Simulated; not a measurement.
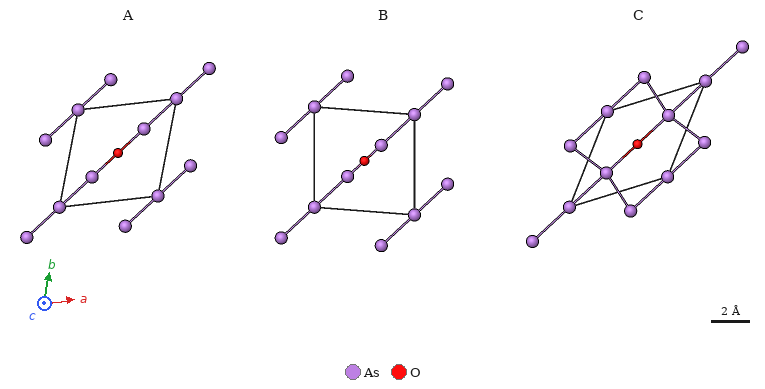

3 geometries from one relaxation of solid As$_{3}$O$_{2}$ (a generated structure, set up in Cmmm) (coarse preliminary run), in shuffled order. Style: ball-and-stick. Shown: the cell of the calculation, along the c axis.

All numbers below come from DFT PBE, scalar-relativistic, plane waves, PAW. (plane-wave cutoff 420 eV; k-point mesh 4 × 4 × 6; occupations gaussian; smearing width 0.1 eV; no spin polarisation; cell and atoms relaxed; force threshold 0.04 eV/Å; at most 70 steps)

Question: Put them in the order of the run, from the start to the converged end.

Answer: B, A, C. They are steps 0, 6, 22, at +5092 meV per atom, +224 meV per atom relative to the last. The largest moves relative to the cell, 0.59 Å, are those of As atoms. O stays in place. The volume changes by −16.3 %, with a = b 5.340 → 5.473 Å (+2.5 %), c 3.692 → 3.767 Å (+2.0 %), γ 94.4° → 51.2°. Near-neighbour distances that change, for instance: As–As 2.443 → 4.508 Å, As–As 4.093 → 2.401 Å, As–O 3.918 → 2.363 Å, As–O 1.221 → 2.254 Å. New near contacts form: As–As (4.09 → 2.40 Å). The space group stays Cmmm (No. 65). Over 18 accepted moves (22 points after the start) the energy falls by 5092 meV per atom. The largest force component goes from 70 to 0.018 eV/Å. Pressure: 100.21 GPa at the start and 0.03 GPa at the end. The line search rejected the trial step at point 17 of the run, counted from 0. At 3 points the geometry stayed and the basis and grid were re-selected for the new cell (energy shift of 48.7 meV per atom at most each time). The run took 5 min on 1 thread of Arm Neoverse N1, with other jobs on the host, peak memory 0.39 GiB.
